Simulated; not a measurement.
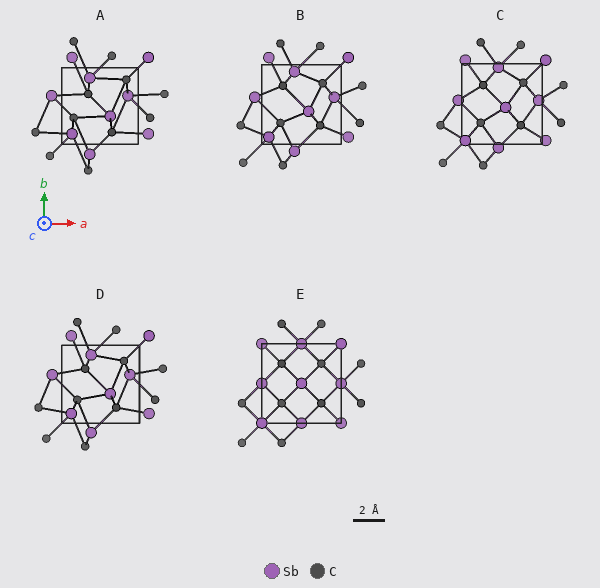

5 geometries from one relaxation of solid SbC (built on the FeSi (B20)_198 type) (coarse preliminary run), in shuffled order. A ball-and-stick model of the cell of the calculation, seen along the c axis.

Case: FeSi (B20) type (P2_13, No. 198).

The calculation used DFT PBE, scalar-relativistic, plane waves, PAW. (plane-wave cutoff 420 eV; k-point mesh 4 × 4 × 4; occupations gaussian; smearing width 0.1 eV; no spin polarisation; cell and atoms relaxed; force threshold 0.04 eV/Å; at most 70 steps)

Question: Order the frames from highest to lowest energy.

Answer: A, D, B, C, E. They are steps 0, 2, 4, 6, 12, at +820 meV per atom, +571 meV per atom, +380 meV per atom, +142 meV per atom relative to the last. The largest moves relative to the cell, 1.22 Å, are those of Sb atoms. Largest moves by element: Sb 1.22 Å, C 0.86 Å. Cell: a = b = c 5.076 → 5.274 Å (+3.9 %). Volume +12.2 %. Among the contacts that change: C–Sb 2.656 → 2.284 Å, C–Sb 2.545 → 2.284 Å. Among the angles between lasting bonds that change: Sb–C–Sb 71.7° → 109.4°, C–Sb–C 74.2° → 109.5°, Sb–C–Sb 137.4° → 109.5°. The space group (tolerance 0.01 Å) goes from P2_13 (No. 198) to F-43m (No. 216). Over 10 accepted moves (12 points after the start) the energy falls by 820 meV per atom. The largest force component goes from 0.59 to 0.00067 eV/Å. Pressure: −1.23 GPa at the start and 0.21 GPa at the end. The line search rejected the trial step at point 8 of the run, counted from 0. The SCF was repeated once at an unchanged geometry on a basis and grid sized afresh for the cell, which shifted the energy by 3.5 meV per atom at most.

Cost: the PBE cell relaxation behind this (8 atoms in its input) took 2.9 min on one thread (processor not recorded). The command was `dft run input.yaml --threads 1 --pin off --max-ram 2560MiB --backend cpu --events-out ev --progress --plain --runs-dir out`. The program was a development build.
